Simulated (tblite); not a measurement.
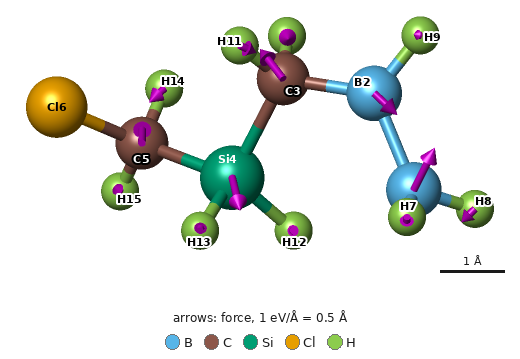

Starting geometry of C$_{2}$H$_{9}$B$_{2}$ClSi with the computed forces as purple arrows. Style: ball-and-stick. Shown from a free direction.

Theory: tblite 0.8.0, GFN2-xTB geometry optimisation, gas phase. 

Question: Is this structure relaxed? If not, where do the atoms go?

Answer: It isn't relaxed: the largest force vector, on the Si atom, is 1.77 eV/Å. The final displacements have little in common with the starting forces (cosine between the two patterns 0.09). The energy falls by 0.556 eV in 158 geometry steps. The atom that moves furthest after the best rigid fit is an H atom (1.84 Å). Largest moves by element: H 1.84 Å, B 0.89 Å, Cl 0.72 Å, Si 0.60 Å, C 0.19 Å. Near-neighbour distances that change, for instance: C–Si 1.861 → 1.918 Å, B–B 1.664 → 1.624 Å, H–Si 1.495 → 1.465 Å, C–Si 1.874 → 1.903 Å. Among the angles between lasting bonds that change: B–B–H 115.5° → 123.9°, C–Si–H 113.5° → 105.8°, Si–C–H 107.3° → 113.9°. Among other motions, groups turn about B–C by about 85°. Cost: 1.7 s on 1 thread of Arm Neoverse N1 (shared host).
